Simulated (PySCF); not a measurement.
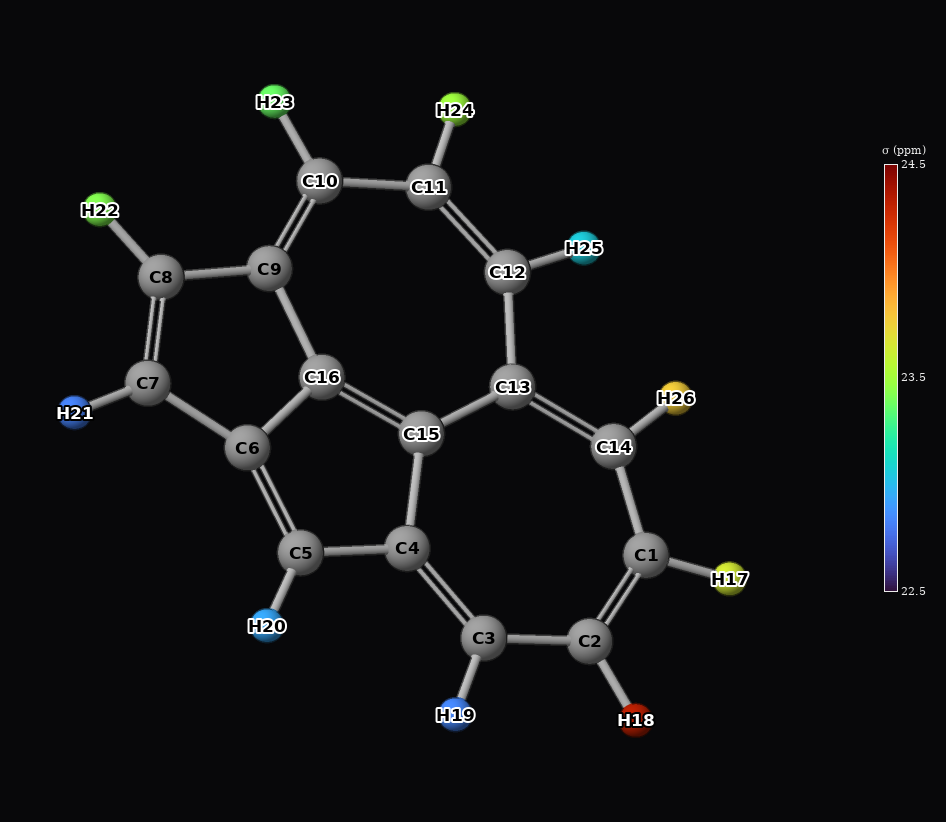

Atoms are coloured by their isotropic NMR shieldings (H only, the others grey). Computed geometry: GFN2-xTB optimisation. No frequency run is at hand to confirm it as a minimum. Level of theory: GIAO PBE0/pcSseg-1 NMR shielding, non-relativistic, gas phase (PySCF 2.14.0).

Which H atom is the most shielded (lowest chemical shift)?

Answer. H18 (24.33 ppm).

Which H atom is the least shielded (highest chemical shift)?

Answer. H21 (22.82 ppm).

How wide is the range of H shifts?

Answer. 1.51 ppm.

Give the isotropic NMR shieldings of the H atoms atom by atom.

```json
{"atom": "H17", "σ (ppm)": "23.65"}
{"atom": "H18", "σ (ppm)": "24.33"}
{"atom": "H19", "σ (ppm)": "22.84"}
{"atom": "H20", "σ (ppm)": "22.94"}
{"atom": "H21", "σ (ppm)": "22.82"}
{"atom": "H22", "σ (ppm)": "23.42"}
{"atom": "H23", "σ (ppm)": "23.37"}
{"atom": "H24", "σ (ppm)": "23.48"}
{"atom": "H25", "σ (ppm)": "23.06"}
{"atom": "H26", "σ (ppm)": "23.77"}
```

Run time: the PBE0/pcSseg-1 NMR shielding run behind this (26 atoms in its input) needed 33 s (wall time) on one thread of Arm Neoverse V2, with a peak memory of 0.71 GiB. The host was shared, so the time is rough.
